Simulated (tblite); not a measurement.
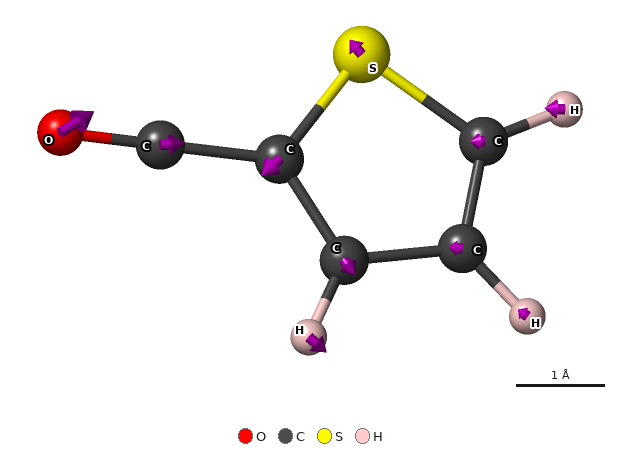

A relaxation of C5H3OS (multiplicity 2). The starting structure is drawn; purple arrows show the displacements, magnified 5 times. The two geometries are superimposed by the best rigid fit.

The picture is a ball-and-stick view, seen at a tilt.

Theory: GFN2-xTB geometry optimisation, gas phase (tblite). 

### Atoms of which element are displaced furthest, and by how much?

Oxygen: up to 0.10 Å, against 0.06 Å for carbon.

### Describe the change and its energy.

The O atom moves most after the best rigid fit: 0.10 Å. Largest moves by element: O 0.10 Å, C 0.06 Å, H 0.05 Å, S 0.04 Å. Among the contacts that change: C–C 1.413 → 1.318 Å, C–S 1.710 → 1.780 Å, C–C 1.429 → 1.384 Å, C–C 1.394 → 1.424 Å. Among the angles between lasting bonds that change: C–C–C 124.9° → 129.6°, C–C–S 123.8° → 120.3°, C–S–C 92.7° → 90.4°. After 23 geometry steps the energy has fallen by 7.48 kcal/mol.

The GFN2-xTB geometry optimisation behind this (10 atoms in its input) took 0.09 s on one thread of Arm Neoverse V2, with a peak memory of 0.18 GiB. The host was shared, so the time is rough.
